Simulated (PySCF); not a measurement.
The calculation's input:

```
{"job": {"kind": "uv", "xc": "CAM-B3LYP", "basis": "def2-SVPD", "nstates": 8, "ntriplets": 3}, "charge": 0, "multiplicity": 1}
C      2.904015     1.028293     0.129893
C      2.093043     0.079936    -0.313663
P      0.613868     0.374845    -1.320167
C     -0.740720    -0.219102    -0.135665
C     -0.556280     0.348339     1.268488
C     -2.065110     0.265527    -0.726224
C     -0.716973    -1.746323    -0.101025
H      2.688861     2.073442    -0.025717
H      3.815088     0.803344     0.661738
H      2.344301    -0.965848    -0.173740
H      0.490645     1.727978    -0.974409
H      0.385563     0.017992     1.702565
H     -1.368486     0.013812     1.913317
H     -0.561819     1.437164     1.250395
H     -2.899286    -0.060776    -0.106732
H     -2.085547     1.353116    -0.783020
H     -2.203925    -0.131449    -1.730427
H      0.205189    -2.112224     0.346861
H     -0.795172    -2.153186    -1.108273
H     -1.552403    -2.124204     0.487015
```

Launched as:

```sh
OMP_NUM_THREADS=1 python probes_run.py task.json out
```

Geometry: GFN2-xTB.

Method: PySCF 2.14.0, CAM-B3LYP/def2-SVPD, SCF density, gas phase.

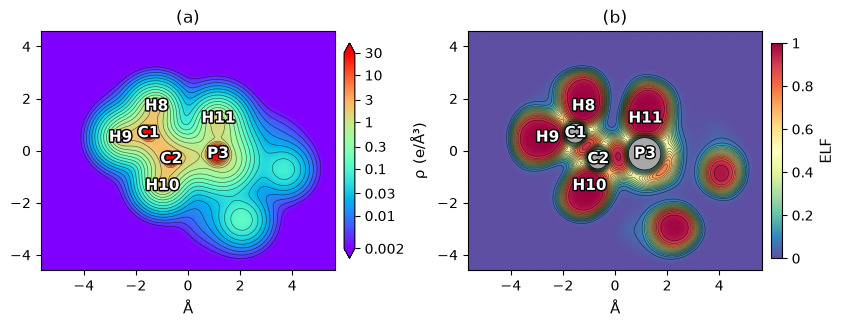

C6H13P (SMILES C=CPC(C)(C)C). (a) electron density; (b) ELF on the plane of atoms C1, C2 and H10. Grey discs cover the atomic cores in the ELF map.

Q: Interpret the plot.

A:
- The plane passes through C, P and H nuclei.
- C–C (1.32 Å): ρ at the midpoint is about 2.3 e/Å³; the ELF peaks at about 0.90 between the atoms; a multiple bond.
- C–P (1.81 Å): the density is about 1.2 e/Å³ at the midpoint; the ELF peaks at about 0.95 between the atoms (a covalent bond).
- C–H (1.08 Å): the density is about 2 e/Å³ at the midpoint; the ELF climbs to about 1 towards the hydrogen, as it does in any bond to H; a covalent bond by its length.
- P–H (1.40 Å): the density is about 1.1 e/Å³ at the midpoint; the ELF climbs to about 1 towards the hydrogen.

Time and hardware: the TDDFT CAM-B3LYP/def2-SVPD run behind this (20 atoms in its input) took 3.3 min of wall time on one thread (processor not recorded).
